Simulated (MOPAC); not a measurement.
# AlBr2 (SMILES [Br][Al][Br]): PM6-D3H4 (COSMO dmf, electric field (1, 0.5, 0.05) V/angstrom)

What is the energy difference between two shapes of AlBr2 at PM6-D3H4 (COSMO dmf, electric field (1, 0.5, 0.05) V/angstrom)? Input form: an ASE script.

The results are computed with MOPAC 23.2.5.

4 further runs of the same task are left out: 3 that didn't finish, 1 set aside as unsound or not needed.

**1. Starting point**

AlBr2: 3 atoms, total charge 0, spin state doublet. SMILES: `[Br][Al][Br]`. The coordinates come from a PBE0-D4/def2-TZVP relaxation.

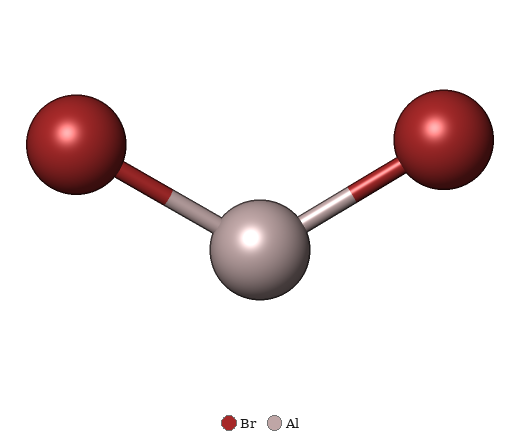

Viewed from a chosen angle; bromine red, aluminium light grey.

**2. Energy and gradient at PM6-D3H4 (COSMO dmf, electric field (1, 0.5, 0.05) V/angstrom)**

File job.py:

```python
from ase.calculators.mopac import MOPAC
from ase import Atoms

mol = Atoms(
    ['Br', 'Al', 'Br'],
    positions=[
        [0.607000, 1.799800, 0.519400],
        [0.569000, -0.451900, 0.265200],
        [-1.186900, -1.412700, -0.797800],
    ],
)
calc = MOPAC(label="job", method="PM6-D3H4", task="1SCF GRADIENTS PRECISE FIELD=(1.0,0.5,0.05) EPS=37.2 DISP AUX(PRECISION=9) THREADS=1 UHF DOUBLET")
mol.calc = calc
energy = mol.get_potential_energy()
print("energy / eV: %.6f" % energy)
print("dipole (e A):", mol.get_dipole_moment().round(4))
print("heat of formation (kcal/mol): %.4f" % (calc.get_final_heat_of_formation() / 0.0433641153))
```

The run is started by

```bash
$ export ASE_MOPAC_COMMAND="mopac PREFIX.mop > /dev/null 2>&1"
$ python job.py
```

The log of the run:

```text
energy / eV: -1.683322
dipole (e A): [-0.1636 -0.8128 -0.0997]
heat of formation (kcal/mol): -38.8183
```

The calculator wrote job.mop:

```
PM6-D3H4 1SCF GRADIENTS PRECISE FIELD=(1.0,0.5,0.05) EPS=37.2 DISP AUX(PRECISION=9) THREADS=1 UHF DOUBLET RELSCF=0.0001 
Title: ASE calculation

 Br 0.607 1 1.7998 1 0.5194 1
 Al 0.569 1 -0.4519 1 0.2652 1
 Br -1.1869 1 -1.4127 1 -0.7978 1
```

Run time: 0.12 s. Hardware: 1 thread of Intel Xeon 6975P-C (Granite Rapids), shared host.

**3. The distorted shape**

File calc.py:

```python
from ase.calculators.mopac import MOPAC
from ase import Atoms

mol = Atoms(
    ['Br', 'Al', 'Br'],
    positions=[
        [0.614753, 1.796084, 0.493473],
        [0.565856, -0.465981, 0.235177],
        [-1.163891, -1.415198, -0.787226],
    ],
)
calc = MOPAC(label="job", method="PM6-D3H4", task="1SCF GRADIENTS FIELD=(1.0,0.5,0.05) EPS=37.2 DISP PRECISE AUX(PRECISION=6) THREADS=1 UHF DOUBLET", charge=0)
mol.calc = calc
epot = mol.get_potential_energy()
print(f"heat of formation: {epot:.6f} eV")
print("forces (eV/A):")
for sym, f in zip(mol.get_chemical_symbols(), mol.get_forces()):
    print(f"{sym:2s} {f[0]:10.5f} {f[1]:10.5f} {f[2]:10.5f}")
```

The run is started by

```bash
$ export ASE_MOPAC_COMMAND="mopac PREFIX.mop > /dev/null 2>&1"
$ python calc.py
```

The log of the run:

```text
heat of formation: -1.785769 eV
forces (eV/A):
Br    0.50801    1.32436    0.22079
Al   -1.72986   -1.81316   -0.95060
Br    1.22185    0.48880    0.72981
```

The calculator wrote job.mop:

```
PM6-D3H4 1SCF GRADIENTS FIELD=(1.0,0.5,0.05) EPS=37.2 DISP PRECISE AUX(PRECISION=6) THREADS=1 UHF DOUBLET RELSCF=0.0001 
Title: ASE calculation

 Br 0.614753 1 1.796084 1 0.493473 1
 Al 0.565856 1 -0.465981 1 0.235177 1
 Br -1.163891 1 -1.415198 1 -0.787226 1
```

It took 0.12 s on 1 thread of Intel Xeon 6975P-C (Granite Rapids), shared host.

**4. Outcome**

At PM6-D3H4 (COSMO dmf, electric field (1, 0.5, 0.05) V/angstrom):

```
                                                  quantity           value
                                 first shape: total energy    -18.72123 Eh
                                first shape: dipole moment          4.01 D
                            first shape: dispersion energy    -0.25 kJ/mol
    first shape: heat of formation at this unrelaxed shape  -38.8 kcal/mol
                                         first shape: ⟨S²⟩           0.760
                     first shape: largest force on an atom      3.342 eV/Å
                             distorted shape: total energy    -18.72500 Eh
                            distorted shape: dipole moment          4.44 D
                        distorted shape: dispersion energy    -0.23 kJ/mol
distorted shape: heat of formation at this unrelaxed shape  -41.2 kcal/mol
                                     distorted shape: ⟨S²⟩           0.759
                 distorted shape: largest force on an atom      2.680 eV/Å
                    energy change with the atoms displaced       -0.102 eV
```

**Reading.** With the atoms displaced the energy falls by 0.10 eV (2.4 kcal/mol). The first shape isn't relaxed at this level, so the change isn't measured from a minimum. The largest force (first shape) is 3.34 eV/Å: the shape isn't a stationary point for this species at this level.
